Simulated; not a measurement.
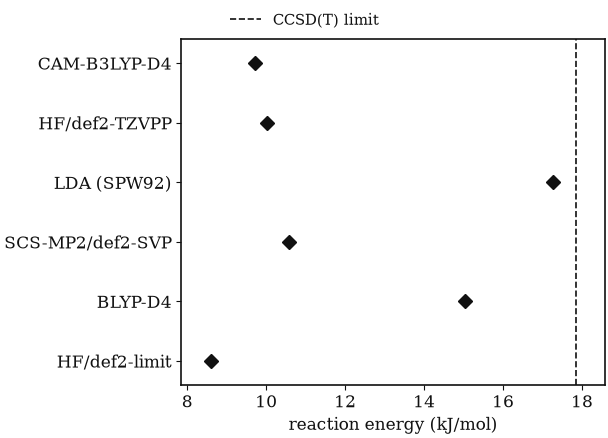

Electronic reaction energy of AlHSCl₂ ([SH][Al]([Cl])[Cl]) + NH₃ (N) → AlNH₂Cl₂ ([NH2][Al]([Cl])[Cl]) + H₂S (S) (SMILES in brackets) at several levels (functionals in def2-TZVPP unless a basis is named), isolated molecules at PBE0-D4 triple-zeta geometries, minima by their frequencies, no zero-point or thermal terms. The line is frozen-core CCSD(T) at the basis limit (MP2 extrapolated from triple and quadruple zeta, plus CCSD(T) less MP2 in a smaller set). The distance of SCS-MP2/def2-SVP to the limit includes basis error.

What range do the values span, the line included?

From 8.6 kJ/mol (HF/def2-limit) to 17.8 kJ/mol (CCSD(T) limit).

Which level comes closest to the line (CCSD(T) limit), and which misses most?

Closest LDA (SPW92) (17.3 kJ/mol), against 17.8 kJ/mol; farthest HF/def2-limit (8.6 kJ/mol).
